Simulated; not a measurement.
# Stretching a chain: linear La chain

Runs of a linear La chain, by PBEsol; each point is a run of its own.

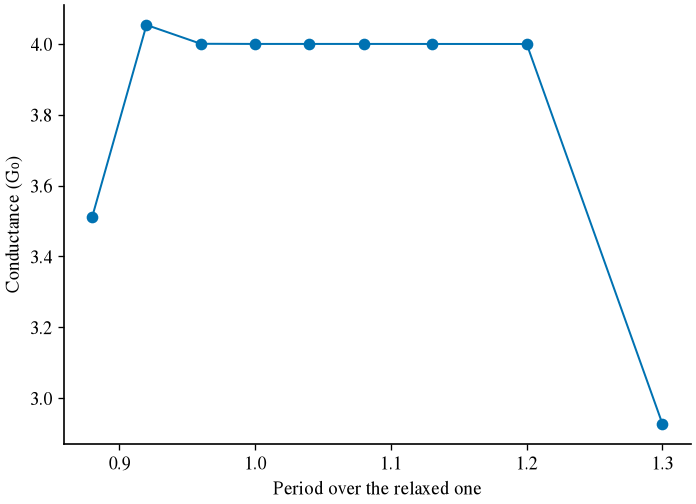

At the relaxed period the conductance is 4.00 G₀; squeezed to 0.88 of it the chain has 3.51 and drawn out to 1.30 it has 2.93. The sizes of the chain's magnetic moments add up to 0.2 μB a cell at 0.88 and 2.0 at 1.3. They change most between 1.2 and 1.3, from 0.0 to 2.0 μB, where the conductance goes from 4.00 to 2.93 G₀; runs started from other moments may change elsewhere. The atoms stay evenly spaced along the axis here, where a real chain might bend, pair up or break. The values count the open channels of a perfect chain, without contacts. Thermal smearing or an odd number of channels over both spins keeps some of them from being whole numbers.

| Period over the relaxed one | Conductance (G₀) |
| --- | --- |
| 0.88 | 3.51 |
| 0.92 | 4.05 |
| 0.96 | 4.00 |
| 1 | 4.00 |
| 1.04 | 4.00 |
| 1.08 | 4.00 |
| 1.13 | 4.00 |
| 1.2 | 4.00 |
| 1.3 | 2.93 |

Values given without a source come from calculations.

Wall times in the study that this comes from, which may hold more runs than are used here (SCF and transmission, PBEsol, spin-polarised, La, 1 atom, cutoff 420 eV), all on 4 threads of Arm Neoverse V2, shared host:

| k-mesh | wall time |
| --- | --- |
| 1×1×32 | 38 s |
| 1×1×30 | 39 s |
| 1×1×29 | 22 s |
| 1×1×28 | 30 s |
| 1×1×27 | 25 s |
| 1×1×26 | 24 s |
| 1×1×25 | 36 s |
| 1×1×23 | 34 s |
| 1×1×22 | 29 s |
